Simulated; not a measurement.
# HfSnSe4: further runs on a relaxed guess, part 3 of 4

Aim: for this structure of HfSnSe4, see how the gap depends on the functional and compute the optical spectrum.

unnamed code; DFT PBE, scalar-relativistic, plane waves, PAW. The steps go on from the part before.

## 6. Level of theory: HSE06

Contents of input.yaml:

```yaml
crystal:
  lattice:
    - [3.8207073603, 0.0, 0.0]
    - [-1.9103536801, 3.3088296344, 0.0]
    - [0.0, 0.0, 14.1091997]
  atoms:
    - { symbol: Hf, position: [0.0, 0.0, 0.5] }
    - { symbol: Sn, position: [0.0, 0.0, 0.0] }
    - { symbol: Se, position: [0.6666666667, 0.3333333333, 0.885802] }
    - { symbol: Se, position: [0.6666666667, 0.3333333333, 0.389763] }
    - { symbol: Se, position: [0.3333333333, 0.6666666667, 0.610237] }
    - { symbol: Se, position: [0.3333333333, 0.6666666667, 0.114198] }
basis:
  ecutwfc: 420
kpoints:
  mp_grid: { grid: [6, 6, 2] }
  band_path:
    path:
      - [[0.0, 0.0, 0.0], [0.5, 0.0, 0.0], [0.33333333, 0.33333333, 0.0], [0.0, 0.0, 0.0], [0.0, 0.0, 0.5], [0.5, 0.0, 0.5], [0.33333333, 0.33333333, 0.5], [0.0, 0.0, 0.5]]
      - [[0.5, 0.0, 0.5], [0.5, 0.0, 0.0]]
      - [[0.33333333, 0.33333333, 0.5], [0.33333333, 0.33333333, 0.0]]
    npoints: 4
hamiltonian:
  xc: hse06
scf:
  occupations: { method: gaussian, width: 0.02 }
output:
  forces: true
  stress: true
  eigenvalues: true
  populations: true
  dos: { projected: true, de: 0.02 }
  bader: false
  write_density: true
  write_potential: true
  elf: true
  volumetric_format: npy
```

Run with:

```sh
dft run input.yaml --threads 4 --pin off --max-ram 8192MiB --backend cpu --events-out ev --progress --plain --runs-dir out
```

Log:

```text
Warning: output.stress: scf.convergence.dr2_threshold = 1e-7 eV (the SCF's general default) is looser than the 6e-10 eV advised for a printed stress (1e-10 eV for each atom of the cell: 6). What an SCF threshold leaves in a stress goes as its square root, and in the free energy as the threshold itself, and one threshold admits the most on a small cell: of the crystals measured, under no hybrid functional and no lock of the moments, on runs that ended without the residual-converged pass, on stresses that held no estimate of that error, the worst erred by over 100 MPa in a component at 1e-7 eV an atom and by under 5 at 1e-10. Set scf.convergence.dr2_threshold to 6e-10 eV or tighter. The threshold is an SCF's pass mark: one that does not reach it within its budget of iterations ends unconverged, or closes short of it on a stop that the run arms, and scf.convergence.dr2_threshold's page says what that costs each kind of run
Warning: output.stress: scf.exx.energy_threshold = 1e-6 eV is looser than the 6e-8 eV advised for a stress under a hybrid functional (1e-8 eV for each atom of the cell: 6). Every SCF of the exchange loop can meet its threshold on dr2 while the loop round them stops early: no threshold on dr2 bounds what that leaves in the stress. Set scf.exx.energy_threshold to 6e-8 eV or tighter. The threshold is the loop's pass mark: a loop that does not reach it within its budget of cycles ends unconverged, and scf.exx.energy_threshold's page has the law
Warning: RAYON_NUM_THREADS=4 ignored (pool sized by the plan → 4); use --threads N
[... 2 set-up lines as earlier in the session ...]
Pseudopotential: Hf, paw, valence charge 26, recommended cutoff 420 eV (normal), Hf.paw
Pseudopotential: Sn, paw, valence charge 14, recommended cutoff 420 eV (normal), Sn.paw
Pseudopotential: Se, paw, valence charge 16, recommended cutoff 420 eV (normal), Se.paw
Functional definition: HSE06
  parameter a = 0.25
  parameter omega = 0.11/bohr
  exchange = pbe_x - a*pbe_x_sr(omega) + a*exact_x_sr(omega)
  correlation = pbe_c
Crystal: 6 atoms, lattice volume = 178.369 Å³
Basis set: ecut = 420 eV, 3479 PW (Γ), exchange–correlation on 54×54×192 points (8 copies of the dense FFT grid, shifted against one another)
Bands: 63, of which v1, the nominal top of the filled ones, is band 52 counted from 1 (51 counted from 0)
[... 2 set-up lines as earlier in the session ...]
k-points: 14 of 72
[... 4 set-up lines as earlier in the session ...]
PAW frozen core: Hf, regenerated for the run's functional, and the local potential with it (the file was generated under x = pbe(κ = 0.804, μ = 0.2195149727645171), c = pbe(β = 0.06672455060314922))
PAW frozen core: Sn, regenerated for the run's functional, and the local potential with it (the file was generated under x = pbe(κ = 0.804, μ = 0.2195149727645171), c = pbe(β = 0.06672455060314922))
PAW frozen core: Se, regenerated for the run's functional, and the local potential with it (the file was generated under x = pbe(κ = 0.804, μ = 0.2195149727645171), c = pbe(β = 0.06672455060314922))
PAW one-centre angular grid: Hf, 590 points (default); XC on 64 Gauss nodes
PAW one-centre angular grid: Sn, 590 points (default); XC on 64 Gauss nodes
PAW one-centre angular grid: Se, 590 points (default); XC on 64 Gauss nodes
[... 2 set-up lines as earlier in the session ...]
Functional: x = pbe(κ = 0.804, μ = 0.2195149727645171), c = pbe(β = 0.06672455060314922), warm-up for x = pbe(κ = 0.804, μ = 0.2195149727645171) + 0.25 (exact − pbe) at short range (hse, ω = 0.20786987370883472 Å⁻¹), c = pbe(β = 0.06672455060314922); HSE06 as pw.x's `hse` composes it (authors' and Libxc's form: `xc: wpbeh`)
SCF iter   1: F=—  HF=-43626.894623 eV  |F-HF|=—  |Δ(HF+E_count)|=         —  Δρ=1.56e-3  dr2=6.28e-3  ethr=1.77e-3  ⟨swp⟩=7.9  Hψ=3382  notcnv=0
preconditioner: auto → none  [insulator: Δε(μ)=0.544 eV  Ē_g=13.970 eV  σ=0.020 eV  W_gap=1.00  n_scr=52 (ndim 8)  ℏωp=20.8 eV  f_vac=0.218  D(μ)=0.00/eV (n_scr^D=0)]
SCF iter   2: F=—  HF=-43626.896077 eV  |F-HF|=—  |Δ(HF+E_count)|=   1.45e-3  Δρ=9.20e-4  dr2=3.81e-3  ethr=6.03e-6  ⟨swp⟩=5.8  Hψ=3016  notcnv=0  defer=2
iter 3 solved again at ethr=3.36e-7 eV; its pass at ethr=3.66e-6 eV (dr2=3.49e-4 eV) is discarded
SCF iter   3: F=—  HF=-43626.895504 eV  |F-HF|=—  |Δ(HF+E_count)|=   5.72e-4  Δρ=5.34e-4  dr2=3.57e-4  ethr=3.36e-7  ⟨swp⟩=3.1  Hψ=3698  notcnv=0  defer=2
SCF iter   4: F=—  HF=-43626.895737 eV  |F-HF|=—  |Δ(HF+E_count)|=   2.33e-4  Δρ=2.34e-4  dr2=6.52e-5  ethr=3.36e-7  ⟨swp⟩=3.4  Hψ=1897  notcnv=0  defer=1
SCF iter   5: F=—  HF=-43626.895780 eV  |F-HF|=—  |Δ(HF+E_count)|=   4.30e-5  Δρ=7.11e-5  dr2=2.64e-5  ethr=6.27e-8  ⟨swp⟩=4.1  Hψ=2000  notcnv=0
SCF iter   6: F=-43626.895782 eV  HF=-43626.895781 eV  |F-HF|=8.77e-7  |Δ(HF+E_count)|=   1.10e-6  Δρ=2.77e-5  dr2=1.51e-6  ethr=2.54e-8  ⟨swp⟩=3.4  Hψ=1721  notcnv=0
SCF 1 stopped early in 6 iterations: F = -43626.895782 eV  dr2 = 1.51e-6
Initial density: handed on by an earlier stage of this run
Initial wavefunctions: those handed on with the density
Functional: x = pbe(κ = 0.804, μ = 0.2195149727645171) + 0.25 (exact − pbe) at short range (hse, ω = 0.20786987370883472 Å⁻¹), c = pbe(β = 0.06672455060314922); HSE06 as pw.x's `hse` composes it (authors' and Libxc's form: `xc: wpbeh`)
Exchange kernel: α = 0.2500, screened, ω = 0.2079 Å⁻¹, Wigner–Seitz truncation, v(0) = 1046.6370 eV·Å³, q-mesh 6×6×2, nearest image of the exchange supercell L = 22.92 Å, pair-density grid 18×18×60, without the augmentation charges, whose exchange is taken in its separable form by FFT convolution over the k-point mesh (sized by the pseudopotential files, 24×24×96 at the most), smooth part of the exact exchange by density-matrix convolution
Frozen-core exchange: fock
SCF iter   1: F=—  HF=-43637.704183 eV  |F-HF|=—  |Δ(HF+E_count)|=         —  Δρ=5.80e-3  dr2=1.22e-1  ethr=1.45e-8  ⟨swp⟩=13.6  Hψ=5382  notcnv=0
preconditioner: auto → none  [insulator: Δε(μ)=1.092 eV  Ē_g=16.474 eV  σ=0.020 eV  W_gap=1.00  n_scr=52 (ndim 8)  ℏωp=20.8 eV  f_vac=0.219  D(μ)=0.00/eV (n_scr^D=0)]
SCF iter   2: F=—  HF=-43637.632805 eV  |F-HF|=—  |Δ(HF+E_count)|=   7.14e-2  Δρ=4.00e-3  dr2=7.96e-2  ethr=1.45e-8  ⟨swp⟩=6.3  Hψ=4274  notcnv=0  defer=1
SCF iter   3: F=—  HF=-43637.619817 eV  |F-HF|=—  |Δ(HF+E_count)|=   1.30e-2  Δρ=1.97e-3  dr2=1.96e-2  ethr=1.45e-8  ⟨swp⟩=6.2  Hψ=3998  notcnv=0
SCF iter   4: F=—  HF=-43637.646856 eV  |F-HF|=—  |Δ(HF+E_count)|=   2.70e-2  Δρ=1.50e-3  dr2=6.25e-3  ethr=1.45e-8  ⟨swp⟩=5.1  Hψ=3777  notcnv=0
SCF iter   5: F=—  HF=-43637.645045 eV  |F-HF|=—  |Δ(HF+E_count)|=   1.81e-3  Δρ=6.79e-4  dr2=8.89e-4  ethr=1.45e-8  ⟨swp⟩=5.0  Hψ=3263  notcnv=0
SCF iter   6: F=—  HF=-43637.644781 eV  |F-HF|=—  |Δ(HF+E_count)|=   2.63e-4  Δρ=1.56e-4  dr2=1.42e-4  ethr=1.45e-8  ⟨swp⟩=4.1  Hψ=2594  notcnv=0
SCF iter   7: F=—  HF=-43637.645585 eV  |F-HF|=—  |Δ(HF+E_count)|=   8.03e-4  Δρ=1.91e-4  dr2=2.29e-4  ethr=1.45e-8  ⟨swp⟩=5.1  Hψ=2988  notcnv=0
SCF iter   8: F=-43637.645528 eV  HF=-43637.645531 eV  |F-HF|=3.03e-6  |Δ(HF+E_count)|=   5.36e-5  Δρ=2.79e-5  dr2=7.08e-6  ethr=1.45e-8  ⟨swp⟩=4.5  Hψ=2209  notcnv=0
SCF 2 stopped early in 8 iterations: F = -43637.645528 eV  dr2 = 7.08e-6
  Residual-converged pass: ⟨swp⟩=4.0  Hψ=2420  notcnv=0  max |occ|·‖R‖ = 6.6e-6 eV (tolerance 6.7e-6 eV)  dr2=7.05e-6  dr2_onsite=1.98e-7  max |Δocc| = 0.0e0
hybrid outer 1: dexx = +3.306e-2 eV, tail = 1.30e-3 eV
Exchange kernel: α = 0.2500, screened, ω = 0.2079 Å⁻¹, Wigner–Seitz truncation, v(0) = 1046.6370 eV·Å³, q-mesh 6×6×2, nearest image of the exchange supercell L = 22.92 Å, pair-density grid 18×18×60, without the augmentation charges, whose exchange is taken in its separable form by FFT convolution over the k-point mesh (sized by the pseudopotential files, 24×24×96 at the most), smooth part of the exact exchange by density-matrix convolution
Frozen-core exchange: fock
SCF iter   1: F=—  HF=-43637.645833 eV  |F-HF|=—  |Δ(HF+E_count)|=         —  Δρ=8.41e-5  dr2=2.47e-5  ethr=6.27e-6  ⟨swp⟩=4.0  Hψ=1803  notcnv=0
preconditioner: auto → none  [insulator: Δε(μ)=1.128 eV  Ē_g=16.349 eV  σ=0.020 eV  W_gap=1.00  n_scr=52 (ndim 8)  ℏωp=20.8 eV  f_vac=0.219  D(μ)=0.00/eV (n_scr^D=0)]
SCF iter   2: F=—  HF=-43637.645833 eV  |F-HF|=—  |Δ(HF+E_count)|=   7.82e-8  Δρ=3.44e-5  dr2=1.76e-6  ethr=2.30e-8  ⟨swp⟩=4.0  Hψ=2474  notcnv=0
SCF iter   3: F=—  HF=-43637.645836 eV  |F-HF|=—  |Δ(HF+E_count)|=   2.50e-6  Δρ=2.05e-5  dr2=6.90e-7  ethr=1.29e-9  ⟨swp⟩=4.5  Hψ=2161  notcnv=0  defer=1
SCF iter   4: F=—  HF=-43637.645835 eV  |F-HF|=—  |Δ(HF+E_count)|=   1.36e-7  Δρ=6.79e-6  dr2=4.71e-8  ethr=6.06e-10  ⟨swp⟩=3.3  Hψ=1746  notcnv=0  defer=2
SCF iter   5: F=—  HF=-43637.645835 eV  |F-HF|=—  |Δ(HF+E_count)|=   4.33e-8  Δρ=2.03e-6  dr2=2.09e-8  ethr=4.02e-11  ⟨swp⟩=5.1  Hψ=2330  notcnv=0  defer=9
SCF iter   6: F=-43637.645835 eV  HF=-43637.645835 eV  |F-HF|=9.68e-10  |Δ(HF+E_count)|=   4.55e-9  Δρ=3.52e-7  dr2=1.13e-9  ethr=1.89e-11  ⟨swp⟩=4.2  Hψ=1797  notcnv=0  defer=2
SCF 3 converged in 6 iterations: F = -43637.645835 eV  dr2 = 1.13e-9
  Residual-converged pass: ⟨swp⟩=3.9  Hψ=2367  notcnv=0  max |occ|·‖R‖ = 7.6e-7 eV (tolerance 7.7e-7 eV)  dr2=1.17e-9  dr2_onsite=6.93e-11  max |Δocc| = 0.0e0
hybrid outer 2: dexx = +3.240e-6 eV, tail = 2.25e-7 eV, Δε = 5.39e-3 eV (about 2.39e-4 eV left of the loop's levels), ΔF = 5.64e-3 eV/Å (tail 1.58e-3)
Exchange kernel: α = 0.2500, screened, ω = 0.2079 Å⁻¹, Wigner–Seitz truncation, v(0) = 1046.6370 eV·Å³, q-mesh 6×6×2, nearest image of the exchange supercell L = 22.92 Å, pair-density grid 18×18×60, without the augmentation charges, whose exchange is taken in its separable form by FFT convolution over the k-point mesh (sized by the pseudopotential files, 24×24×96 at the most), smooth part of the exact exchange by density-matrix convolution
Frozen-core exchange: fock
SCF iter   1: F=—  HF=-43637.645836 eV  |F-HF|=—  |Δ(HF+E_count)|=         —  Δρ=2.31e-6  dr2=8.48e-9  ethr=1.08e-9  ⟨swp⟩=9.1  Hψ=2077  notcnv=0
preconditioner: auto → none  [insulator: Δε(μ)=1.127 eV  Ē_g=16.349 eV  σ=0.020 eV  W_gap=1.00  n_scr=52 (ndim 8)  ℏωp=20.8 eV  f_vac=0.219  D(μ)=0.00/eV (n_scr^D=0)]
SCF iter   2: F=-43637.645836 eV  HF=-43637.645836 eV  |F-HF|=2.76e-10  |Δ(HF+E_count)|=  7.28e-11  Δρ=8.63e-7  dr2=7.20e-10  ethr=6.08e-12  ⟨swp⟩=4.0  Hψ=2627  notcnv=0
SCF 4 converged in 2 iterations: F = -43637.645836 eV  dr2 = 7.20e-10
  Residual-converged pass: ⟨swp⟩=3.0  Hψ=1624  notcnv=0  max |occ|·‖R‖ = 8.4e-7 eV (tolerance 8.8e-7 eV)  dr2=7.21e-10  dr2_onsite=2.44e-10  max |Δocc| = 0.0e0
hybrid outer 3: dexx = +2.281e-9 eV, tail = 2.22e-9 eV, Δε = 1.47e-4 eV (about 2.89e-5 eV left of the loop's levels), ΔF = 6.26e-5 eV/Å (tail 4.31e-4)
NSCF: frozen V_eff on 39 k-points
hybrid SCF converged: 3 outer / 16 inner (+6 warm-up), last move |dexx| = 2.28e-9 eV, tail = 2.22e-9 eV
Stability not checked: this state was not tested for a lower state beside it, because the functional holds exact exchange (a hybrid, or Hartree-Fock), whose exchange loop this test does not read (fock_operator; see scf.lower_state_search)
Free energy (F): -43637.645836 eV
Frozen-core exchange: fock
Harris-Foulkes:  -43637.645836 eV  (|F-HF|=2.76e-10)
Internal energy: -43637.645836 eV  (E = F + TS)
E sigma→0 (E₀):  -43637.645836 eV
Fermi energy:    7.267051 eV
--- Per-component energies (eV) ---
  E_band       = -2288.218443
  E_kinetic    = 1070.808532
  E_local      = -22604.165358  (includes V_loc(G=0)·N_el)
  E_nonlocal   = -3677.239791
  E_hartree    = 11003.075682
  E_xc         = -868.762512
  E_vxc        = -597.493792  (∫ρ·V_xc dr)
  E_exx        = -424.352834  (= α·E_x^exact, valence–valence)
  E_paw        = -18504.933711  (= ΣΔE_a)
  E_vpaw       = 2362.429697  (= ΣTr[D̂ρ^β])
  E_aug_tail   = -0.002405  (compensation charges beyond the density's cutoff)
  E_ewald      = -9629.200413
  E_core_change = -2.873024  (= ΣΔE_core)
  E_smearing   = -0.000000  (= −TS)
  E_closure    = 0.000000  (closes the sum)
  Σ components = -43637.645836   (vs F -43637.645836, Δ=0.00e0)
--- Forces (eV/Å), atoms counted from 1 ---
  atom   1  Hf     0.00000000     0.00000000     0.00000000
  atom   2  Sn     0.00000000    -0.00000000     0.00000000
  atom   3  Se     0.00000000     0.00000000     0.48311394
  atom   4  Se     0.00000000     0.00000000     0.20515636
  atom   5  Se    -0.00000000    -0.00000000    -0.20515636
  atom   6  Se    -0.00000000    -0.00000000    -0.48311394
  max |Σ_I F_I| component: 1.16e-18 eV/Å
--- Stress (GPa, compression-positive) ---
       -1.468662       0.000000      -0.000000
        0.000000      -1.468662      -0.000000
        0.000000      -0.000000      -2.024807
  P = ⅓ Tr σ = -1.6540 GPa (-16.540 kbar)
--- Band table (eV; the first three rows and the last of 14) ---
  k-point 0: bands = ["-59.2535", "-43.9719", "-43.9719", "-43.9718", "-43.9718", "-43.9498", "-43.9498", "-43.9497", "-43.9497", "-43.9398", "-43.9396", "-43.7021", "-43.7021", "-43.7019", "-43.7019", "-43.6957", "-43.6957", "-43.6954", "-43.6954", "-43.6940", "-43.6938", "-26.4909", "-26.4050", "-26.4050", "-16.7774", "-16.7774", "-16.7179", "-16.7131", "-16.7131", "-9.2377", "-9.2356", "-9.2132", "-9.2132", "-9.2087", "-9.2087", "-9.2058", "-8.3150", "-7.6451", "-6.8910", "-6.4090", "0.3442", "2.1251", "3.9743", "3.9743", "4.8307", "5.9712", "5.9840", "5.9840", "6.4265", "6.4265", "6.7027", "6.7027", "8.7818", "9.0594", "9.0594", "9.6777", "10.4533", "12.0191", "12.0191", "12.4390", "12.6525", "12.6525", "12.7850"]
  k-point 1: bands = ["-59.2535", "-43.9719", "-43.9719", "-43.9718", "-43.9718", "-43.9498", "-43.9498", "-43.9497", "-43.9497", "-43.9398", "-43.9396", "-43.7021", "-43.7021", "-43.7019", "-43.7019", "-43.6957", "-43.6957", "-43.6954", "-43.6954", "-43.6940", "-43.6938", "-26.4909", "-26.4050", "-26.4050", "-16.7774", "-16.7774", "-16.7179", "-16.7131", "-16.7131", "-9.2377", "-9.2356", "-9.2132", "-9.2132", "-9.2087", "-9.2087", "-9.2058", "-8.3146", "-7.6474", "-6.8855", "-6.4130", "0.3569", "2.0790", "3.9743", "3.9743", "5.1361", "5.6169", "5.9842", "5.9842", "6.4255", "6.4255", "6.7035", "6.7035", "8.9569", "9.0594", "9.0594", "9.6246", "10.4427", "12.0156", "12.0156", "12.4262", "12.6572", "12.6572", "12.7837"]
  k-point 2: bands = ["-59.2526", "-43.9719", "-43.9718", "-43.9718", "-43.9717", "-43.9498", "-43.9498", "-43.9498", "-43.9498", "-43.9398", "-43.9396", "-43.7020", "-43.7020", "-43.7019", "-43.7018", "-43.6957", "-43.6956", "-43.6954", "-43.6953", "-43.6938", "-43.6937", "-26.4842", "-26.4405", "-26.4132", "-16.7897", "-16.7696", "-16.7193", "-16.7107", "-16.7100", "-9.2346", "-9.2304", "-9.2154", "-9.2132", "-9.2127", "-9.2086", "-9.2076", "-8.0267", "-7.3615", "-6.6948", "-6.3974", "0.2909", "2.4237", "3.3470", "4.0881", "4.1507", "4.9920", "5.0514", "5.2776", "5.3016", "6.0543", "6.1946", "6.4810", "8.8920", "9.4596", "9.8336", "10.2636", "11.2417", "11.7169", "12.3971", "12.4719", "12.6249", "13.6495", "14.3168"]
  k-point 13: bands = ["-59.2494", "-43.9716", "-43.9716", "-43.9716", "-43.9715", "-43.9499", "-43.9499", "-43.9498", "-43.9498", "-43.9395", "-43.9395", "-43.7020", "-43.7017", "-43.7017", "-43.7013", "-43.6955", "-43.6954", "-43.6954", "-43.6952", "-43.6934", "-43.6934", "-26.5025", "-26.5025", "-26.4608", "-16.7951", "-16.7951", "-16.7114", "-16.7114", "-16.6876", "-9.2301", "-9.2190", "-9.2165", "-9.2165", "-9.2151", "-9.2151", "-9.2026", "-6.2679", "-6.2679", "-6.2410", "-6.2410", "-1.1388", "2.4041", "2.4819", "2.4819", "2.8817", "2.8884", "2.8884", "4.4168", "4.4932", "4.4932", "5.4690", "5.4690", "8.9459", "9.7607", "10.5749", "10.5749", "12.2125", "12.2125", "12.9575", "12.9575", "13.7881", "14.7203", "15.2771"]
--- Löwdin populations: 6 sites ---
  site symbol       q [e]
     0     Hf     25.0942
     1     Sn     13.2834
     2     Se     16.2904
     3     Se     16.3719
     4     Se     16.3719
     5     Se     16.2904
  spilling = 0.002864 (of n_electrons = 104.000000)
```

Wall time 7.5 min (4 threads of Intel Xeon 6975P-C (Granite Rapids), shared host); peak memory 4.3 GiB.

By site:

```
atom  Löwdin electrons
 Hf1             25.09
 Sn2             13.28
 Se3             16.29
 Se4             16.37
 Se5             16.37
 Se6             16.29
```

The Löwdin counts miss 0.30 of the 104 electrons, which the atomic orbitals do not span, so they are no charges.

bands.tsv at the labelled points (eV, zero at the valence-band top; the bands nearest the gap):

| point | band 49 | band 50 | band 51 | band 52 | band 53 | band 54 | band 55 | band 56 |
| --- | --- | --- | --- | --- | --- | --- | --- | --- |
| Γ | -0.28 | -0.28 | 0.00 | 0.00 | 2.08 | 2.36 | 2.36 | 2.98 |
| M | -1.63 | -1.32 | -1.12 | -0.61 | 1.13 | 1.53 | 4.21 | 4.25 |
| K | -2.22 | -2.22 | -1.22 | -1.22 | 2.23 | 3.07 | 3.85 | 3.85 |
| Γ | -0.28 | -0.28 | 0.00 | 0.00 | 2.08 | 2.36 | 2.36 | 2.98 |
| A | -0.28 | -0.28 | 0.00 | 0.00 | 2.25 | 2.36 | 2.36 | 2.92 |
| L | -1.70 | -1.32 | -1.08 | -0.60 | 1.17 | 1.49 | 4.21 | 4.24 |
| H | -2.21 | -2.21 | -1.23 | -1.23 | 2.24 | 3.06 | 3.87 | 3.87 |
| A | -0.28 | -0.28 | 0.00 | 0.00 | 2.25 | 2.36 | 2.36 | 2.92 |
| L | -1.70 | -1.32 | -1.08 | -0.60 | 1.17 | 1.49 | 4.21 | 4.24 |
| M | -1.63 | -1.32 | -1.12 | -0.61 | 1.13 | 1.53 | 4.21 | 4.25 |
| H | -2.21 | -2.21 | -1.23 | -1.23 | 2.24 | 3.06 | 3.87 | 3.87 |
| K | -2.22 | -2.22 | -1.22 | -1.22 | 2.23 | 3.07 | 3.85 | 3.85 |

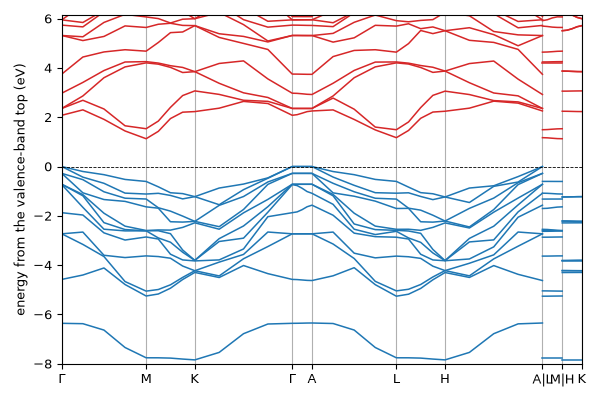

Bands along the path; filled bands blue, empty bands red. Deeper bands lie below the window drawn.

States per cell in windows of 1 eV, from dos.tsv and pdos.tsv (zero at the valence-band top):

```csv
from,to,total,Hf 5d,Sn 5s,Sn 5p,Se 4p
-7,-6,0.73,0.00,0.29,0.00,0.27
-6,-5,0.11,0.02,0.00,0.00,0.07
-5,-4,3.31,0.34,0.00,0.42,2.08
-4,-3,4.07,0.48,0.02,0.47,2.93
-3,-2,5.97,1.00,0.02,0.43,4.29
-2,-1,5.39,0.26,0.01,0.19,4.76
-1,0,3.13,0.06,0.00,0.02,3.00
0,1,0.00,0.00,0.00,0.00,0.00
1,2,0.96,0.33,0.19,0.01,0.37
2,3,3.16,1.38,0.51,0.04,1.07
3,4,2.26,1.70,0.00,0.03,0.42
4,5,2.71,1.51,0.00,0.45,0.37
5,6,5.15,1.21,0.00,1.44,1.36
```

The solved bands begin to run out at 6.1 eV, so nothing above is shown.

A further 81 or so states lie below the table's range.

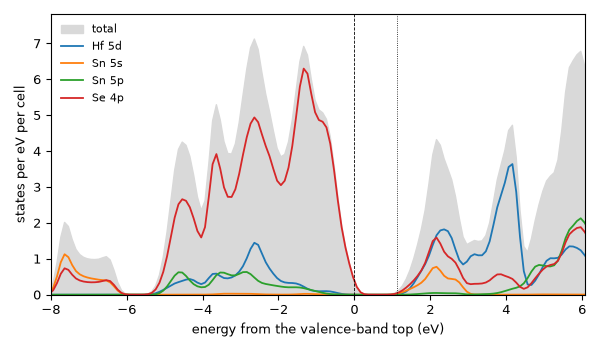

Total and projected density of states, smoothed over about 0.40 eV. The dotted line marks the lowest empty level found on the path.

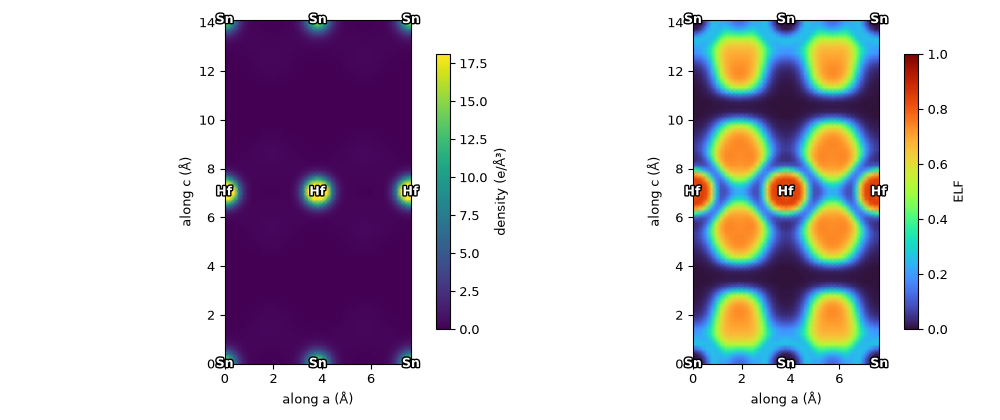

Density (left) and ELF (right) in a lattice plane of the grid's cell (edges 3.82 and 14.11 Å, at 0.000 of the third edge), which holds Hf and Sn. Only atoms in the plane are labelled; the density scale stops at 18.11 e/Å³. Both are smooth fields of the valence electrons: close to the nuclei they are not physical.

Outside the cores ELF peaks at 0.88 beside Se, off the lines to its neighbours, 1.0 Å from Se; 0.82 on the Se–Hf line, 0.9 Å from Se; 0.81 on the Se–Sn line, 1.0 Å from Se.

(Continued in part 4 of 4.)
